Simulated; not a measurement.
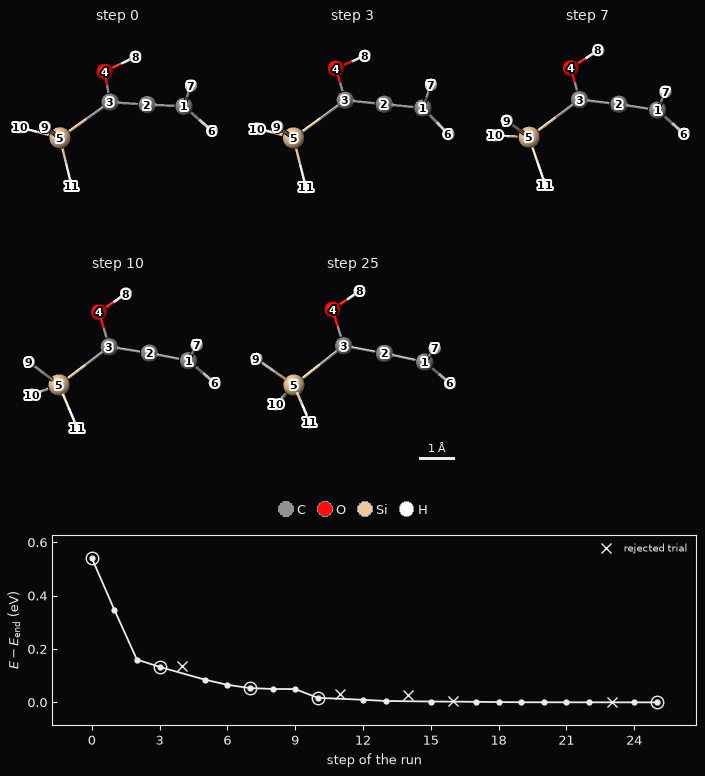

Frames of a relaxation of C3H6OSi, marked on the history of the run. Style: ball-and-stick. Shown from a free direction.

The run prepares the start of a later molecular dynamics calculation, from a guessed geometry.

All numbers below come from UKS B3LYP-D4/def2-SVP. (collinear spin; force threshold 0.02 eV/Å; at most 40 steps)

Describe the path.

After 20 accepted moves (25 points after the start) the energy has fallen by 0.542 eV. The largest force component goes from 6.1 to 0.0072 eV/Å. The line search rejected the trial steps at points 4, 11, 14, 16, 23 of the run, counted from 0. The largest moves after the best rigid fit, 1.13 Å, are those of H9 and H10. Largest moves by element: H 1.13 Å, O 0.49 Å, C 0.30 Å, Si 0.05 Å. Some distances before and after: C1–C2 1.232 → 1.312 Å, Si5–H9 1.539 → 1.491 Å, C2–C3 1.271 → 1.318 Å, O4–H8 1.006 → 0.969 Å. Among the angles between lasting bonds that change: C3–O4–H8 102.9° → 109.0°, C2–C3–O4 121.6° → 125.0°, O4–C3–Si5 116.7° → 113.4°. Among other motions, groups turn about C3–Si5 by about 60°. From step 0 to 3: H8 moves most (0.24 Å), energy −0.409 eV. From step 3 to 7: H11 moves most (0.31 Å), energy −0.079 eV. From step 7 to 10: H atoms move most (0.40 Å), energy −0.037 eV. From step 10 to 25: H9 moves most (0.40 Å), energy −0.017 eV.

```json
{"step": "0", "E − E(0), eV": "0.0000", "largest force component, eV/Å": "6.1200", "note": ""}
{"step": "1", "E − E(0), eV": "-0.1944", "largest force component, eV/Å": "2.9415", "note": ""}
{"step": "2", "E − E(0), eV": "-0.3813", "largest force component, eV/Å": "1.3753", "note": ""}
{"step": "3", "E − E(0), eV": "-0.4089", "largest force component, eV/Å": "0.5005", "note": ""}
{"step": "4", "E − E(0), eV": "-0.4061", "largest force component, eV/Å": "1.0970", "note": "rejected"}
{"step": "5", "E − E(0), eV": "-0.4566", "largest force component, eV/Å": "0.2433", "note": ""}
{"step": "6", "E − E(0), eV": "-0.4761", "largest force component, eV/Å": "0.0441", "note": ""}
{"step": "7", "E − E(0), eV": "-0.4883", "largest force component, eV/Å": "0.0755", "note": ""}
{"step": "8", "E − E(0), eV": "-0.4916", "largest force component, eV/Å": "0.3446", "note": ""}
{"step": "9", "E − E(0), eV": "-0.4921", "largest force component, eV/Å": "0.3100", "note": ""}
{"step": "10", "E − E(0), eV": "-0.5248", "largest force component, eV/Å": "0.1466", "note": ""}
{"step": "11", "E − E(0), eV": "-0.5112", "largest force component, eV/Å": "0.4746", "note": "rejected"}
{"step": "12", "E − E(0), eV": "-0.5322", "largest force component, eV/Å": "0.0452", "note": ""}
{"step": "13", "E − E(0), eV": "-0.5366", "largest force component, eV/Å": "0.0914", "note": ""}
{"step": "14", "E − E(0), eV": "-0.5125", "largest force component, eV/Å": "0.6266", "note": "rejected"}
{"step": "15", "E − E(0), eV": "-0.5387", "largest force component, eV/Å": "0.0396", "note": ""}
{"step": "16", "E − E(0), eV": "-0.5357", "largest force component, eV/Å": "0.2128", "note": "rejected"}
{"step": "17", "E − E(0), eV": "-0.5399", "largest force component, eV/Å": "0.0345", "note": ""}
{"step": "18", "E − E(0), eV": "-0.5408", "largest force component, eV/Å": "0.0314", "note": ""}
{"step": "19", "E − E(0), eV": "-0.5415", "largest force component, eV/Å": "0.0241", "note": ""}
{"step": "20", "E − E(0), eV": "-0.5416", "largest force component, eV/Å": "0.0259", "note": ""}
{"step": "21", "E − E(0), eV": "-0.5417", "largest force component, eV/Å": "0.0254", "note": ""}
{"step": "22", "E − E(0), eV": "-0.5417", "largest force component, eV/Å": "0.0213", "note": ""}
{"step": "23", "E − E(0), eV": "-0.5413", "largest force component, eV/Å": "0.0507", "note": "rejected"}
{"step": "24", "E − E(0), eV": "-0.5418", "largest force component, eV/Å": "0.0408", "note": ""}
{"step": "25", "E − E(0), eV": "-0.5419", "largest force component, eV/Å": "0.0072", "note": ""}
```

Cost: the B3LYP-D4/def2-SVP relaxation behind this (11 atoms in its input) took 2.9 min of wall time on 2 threads of Arm Neoverse N1, with a peak memory of 0.3 GiB. Launch command: `dft run input.yaml --threads 2 --pin off --max-ram 3072MiB --backend cpu --events-out ev --progress --plain --runs-dir out`. The host was shared, so the time is rough. The program was a development build.
